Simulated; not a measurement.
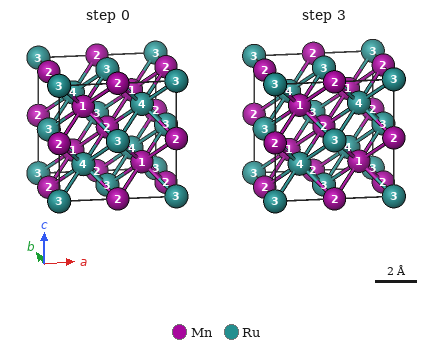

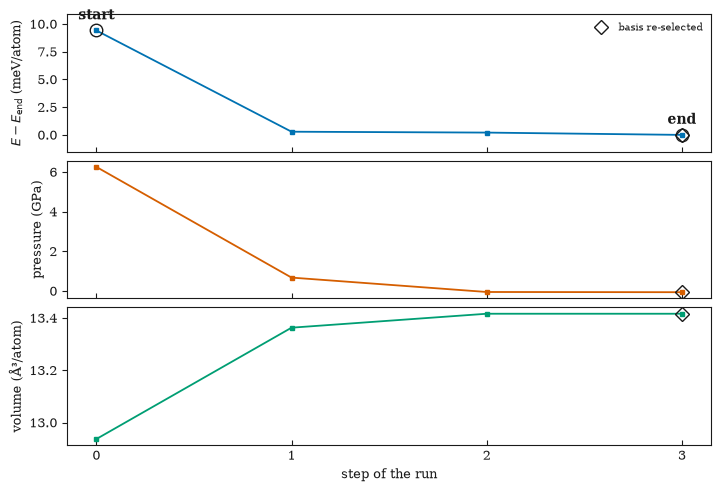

First and last geometry of a relaxation of crystalline MnRu (a generated structure, set up in Fd-3m) (coarse preliminary run), with the history of the run. Style: ball-and-stick. Shown: the conventional cell (4 times the calculation's cell), slightly off an axis. Lengths and directions refer to the drawn axes.

Theory: DFT PBE, scalar-relativistic, plane waves, PAW. Settings: plane-wave cutoff 420 eV; k-point mesh 6 × 6 × 6; occupations gaussian; smearing width 0.1 eV; collinear spin; cell and atoms relaxed; force threshold 0.04 eV/Å; at most 70 steps.

Question: What do the curves and the structures tell?

Answer: It converged. Over 2 accepted moves (3 points after the start) the energy falls by 9.4 meV per atom. All forces vanish by symmetry, so only the cell relaxes. The pressure goes from 6.26 to −0.06 GPa. The SCF was repeated once at an unchanged geometry on a basis and grid sized afresh for the cell, which shifted the energy by 0.2 meV per atom at most. The atoms keep their places relative to the cell (all moves are under 0.005 Å). Cell: a = b = c 5.915 → 5.988 Å (+1.2 %). Volume +3.7 %. Near-neighbour distances that change, for instance: Ru3–Ru4 2.561 → 2.593 Å, Mn1–Mn2 2.561 → 2.593 Å, Mn1–Ru3 2.561 → 2.593 Å. The space group stays Fd-3m (No. 227).

Timing: the PBE cell relaxation behind this (4 atoms in its input) needed 39 s of wall time on one thread of Arm Neoverse N1, with a peak memory of 0.36 GiB. Command: `dft run input.yaml --threads 1 --pin off --max-ram 2560MiB --backend cpu --events-out ev --progress --plain --runs-dir out`. The host was shared with other jobs. The program was a development build.
